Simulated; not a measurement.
**Lu3TiN: one candidate of a structure search**

The task: take a trial cell of Lu3TiN to zero force and stress.

Computed with an electronic-structure code (DFT PBE, scalar-relativistic, plane waves, PAW, unless a step's input says otherwise).

### 1 The system as given

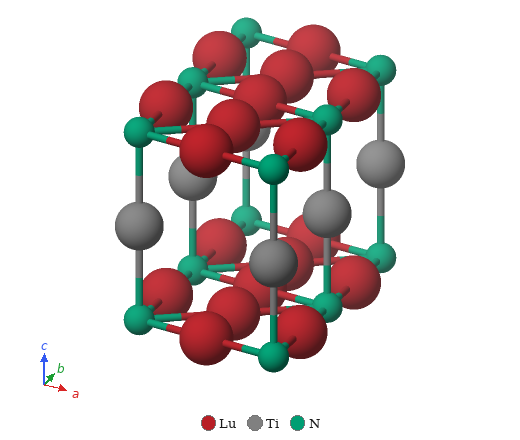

Start, viewed slightly off an axis; lutetium red, titanium grey, nitrogen teal. 1×2×1 cells are drawn. Atoms on the faces are drawn again on the opposite ones.

As a file:

```
CELL_PARAMETERS angstrom
5.03433 0.00000 0.00000
-2.51716 4.35985 0.00000
0.00000 0.00000 5.05636
ATOMIC_POSITIONS crystal
Lu 0.50000 0.00000 0.00000
Lu 0.00000 0.50000 0.00000
Lu 0.50000 0.50000 0.00000
Ti 0.00000 0.00000 0.50000
N 0.00000 0.00000 0.00000
```

A structure generator made this guess: random cell by space group and Wyckoff sites (P6/mmm, No. 191). Lengths come from tabulated atomic sizes and are only a guess.

### 2 Probe: one point on a coarse mesh

Input file input.yaml:

```yaml
crystal:
  lattice:
    - [5.03432548, 0.0, 0.0]
    - [-2.51716274, 4.35985376, 0.0]
    - [0.0, 0.0, 5.05635653]
  atoms:
    - { symbol: Lu, position: [0.5, 0.0, 0.0] }
    - { symbol: Lu, position: [0.0, 0.5, 0.0] }
    - { symbol: Lu, position: [0.5, 0.5, 0.0] }
    - { symbol: Ti, position: [0.0, 0.0, 0.5], spin: 1.0 }
    - { symbol: "N", position: [0.0, 0.0, 0.0] }
basis:
  ecutwfc: 420
kpoints:
  mp_grid: { grid: [6, 6, 4] }
hamiltonian:
  xc: pbe
scf:
  occupations: { method: gaussian, width: 0.1 }
  lower_state_search: "off"
output:
  forces: true
  stress: true
  eigenvalues: true
  populations: true
magnetization:
  spin_polarized: true
```

Started as:

```
$ dft run input.yaml --threads 1 --pin off --max-ram 2560MiB --backend cpu --events-out ev --progress --plain --runs-dir out
```

The program printed (excerpt; [...] marks lines left out):

```text
Warning: RAYON_NUM_THREADS=1 ignored (pool sized by the plan → 1); use --threads N
Lu: projections on atomic orbitals take those of the free atom [Kr 4d10] 4f14 5s2 5p6 5d1 6s2, of charge +0.00 (hamiltonian.pseudopotentials.projection_atoms); the dataset's partial waves leave at most 5.1e-5 of an orbital's norm unspanned inside its sphere
[...]
Pseudopotentials: kind: paw
Pseudopotential: Lu, paw, valence charge 25, recommended cutoff 420 eV (normal), Lu.paw
Pseudopotential: Ti, paw, valence charge 12, recommended cutoff 420 eV (normal), Ti.paw
Pseudopotential: N, paw, valence charge 5, recommended cutoff 420 eV (normal), N.paw
Functional definition: PBE
[...]
Crystal: 5 atoms, lattice volume = 110.982 Å³
[...]
  atom   1  Lu     0.00000000     0.00000000     0.00000000
  atom   2  Lu     0.00000000     0.00000000     0.00000000
  atom   3  Lu     0.00000000    -0.00000000     0.00000000
  atom   4  Ti     0.00000000     0.00000000     0.00000000
  atom   5  N      0.00000000     0.00000000     0.00000000
[...]
--- Stress (GPa, compression-positive) ---
       22.855124      -0.000000       0.000000
        0.000000      22.855124       0.000000
        0.000000       0.000000     -16.833565
  P = ⅓ Tr σ = 9.6256 GPa (96.256 kbar)
--- Band table (eV; the first three rows and the last of 42) ---
[...]
--- Löwdin populations: 5 sites ---
  site symbol       q [e]    m [muB]
     0     Lu     24.9804     0.1819
     1     Lu     24.9804     0.1819
     2     Lu     24.9804     0.1819
     3     Ti     11.2108     1.9507
     4      N      5.6244    -0.0198
  spilling = 0.002430 (of n_electrons = 92.000000)
```

Wall time 36 s (1 thread of Arm Neoverse V2, shared host); peak memory 0.52 GiB.

Site by site:

```tsv
atom	moment in the atom's sphere (μB)	Löwdin electrons
Lu1	0.05	24.98
Lu2	0.05	24.98
Lu3	0.05	24.98
Ti4	1.37	11.21
N5	-0.01	5.62
```

The Löwdin counts miss 0.22 of the 92 electrons, which the atomic orbitals do not span, so they are no charges.

The probe gives pressure 9.6 GPa, largest force 0.00 eV/Å, gap on this mesh none (metal). A cheap, loose relaxation comes first.

(Continued in part 2 of 3.)
